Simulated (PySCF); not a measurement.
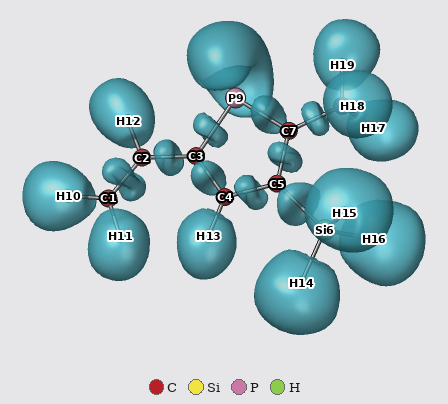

The picture shows: C₇H₁₀PSi (SMILES C=Cc1cc([SiH3])c(C)[p-]1) (charge −1). Isosurface of the ELF at 0.8 (cyan), seen at a tilt. Only the valence region is drawn (cores and ρ < 0.01 e/Å³ removed).

Geometry: GFN2-xTB.

Method: PBE0/pcSseg-1, SCF density, gas phase, non-relativistic in PySCF 2.14.0.

The calculation's input:

```
{"job": {"kind": "nmr", "xc": "PBE0", "basis": "pcSseg-1"}, "charge": -1, "multiplicity": 1}
C      3.230404    -0.096087    -1.904903
C      2.377355    -0.996076    -1.404740
C      1.166786    -0.734526    -0.683841
C      0.622887     0.505531    -0.374651
C     -0.580457     0.441541     0.339509
Si    -1.536314     1.924162     0.885877
C     -0.967769    -0.886923     0.585533
C     -2.216758    -1.251182     1.329374
P      0.147021    -2.051136    -0.063631
H      4.120292    -0.390463    -2.442187
H      3.071701     0.964884    -1.801378
H      2.602485    -2.050653    -1.546099
H      1.081836     1.442230    -0.660417
H     -0.890869     3.177012     0.454759
H     -1.696055     2.045028     2.354019
H     -2.919568     1.988905     0.359634
H     -3.100863    -0.853420     0.822965
H     -2.204006    -0.835603     2.341213
H     -2.317912    -2.333973     1.401503
```

Run with:

```sh
OMP_NUM_THREADS=1 python probes_run.py task.json out
```

### What do the ELF domains correspond to?

At this value the surface marks out six regions between bonded C–C atoms (shared pairs), two regions between bonded C–P atoms (shared pairs), one region between bonded C–Si atoms (shared pairs), ten regions around hydrogen nuclei and one lobe on P, pointing away from the bonds (lone pairs).

Values along some short contacts:
C–C (1.34 Å): the ELF peaks at about 0.95 between the atoms (a short, multiple covalent bond). C–P (1.74 Å): the ELF peaks at about 0.90 between the atoms (localised, covalent bonding).

Cost: the PBE0/pcSseg-1 NMR shielding run behind this (19 atoms in its input) needed 52 s on one thread of Arm Neoverse V2, with a peak memory of 1 GiB. The host was shared with other jobs, which can slow a run.
